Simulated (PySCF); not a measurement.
```xyz
8

N     2.6440   -0.4253   -0.1852
C     1.5979    0.0025   -0.0608
Si   -0.1658    0.7741    0.0608
N    -0.9997   -0.7421   -0.1202
O    -0.3963    1.9413   -0.8795
H    -0.1134    0.8959    1.5337
H    -0.8496   -1.5586    0.4466
H    -1.7081   -0.8784   -0.8198
```

Geometry: GFN2-xTB.

Method: UKS B3LYP, pcH-1 on C H N O Si, non-relativistic, mean-field spin-orbit, GIAO (PySCF 2.14.0, density-fitted response routines).

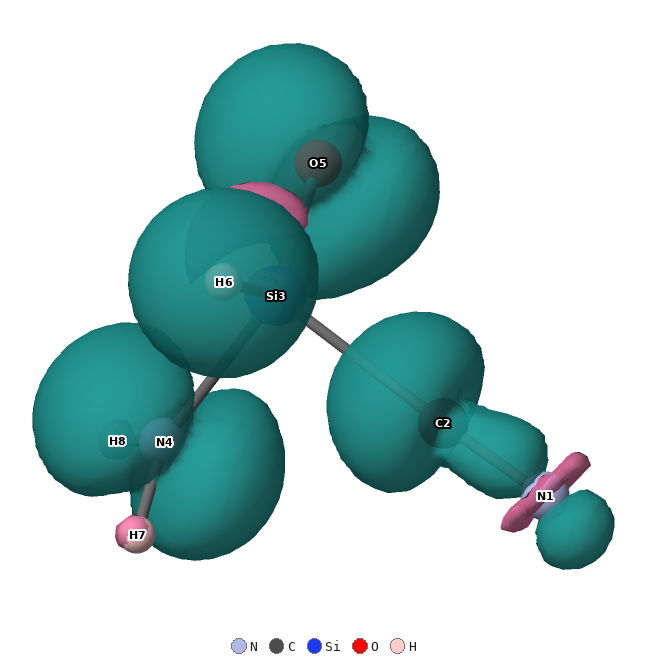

CH$_{3}$N$_{2}$OSi (doublet). Isosurfaces of the spin density (α minus β) at +0.015 (teal) and −0.015 e/Å³ (pink), seen at a tilt.

### Where is the unpaired spin?

The unpaired spin (1 electron) lies mostly on O5 (about 0.4), N4 (about 0.2), H6 (about 0.1) and C2 (about 0.1), in electrons by Hirshfeld's partition.

Cost: the PySCF run behind this (8 atoms in its input) took 17 s on one thread of Arm Neoverse V2, with a peak memory of 0.64 GiB. The host was shared with other jobs.
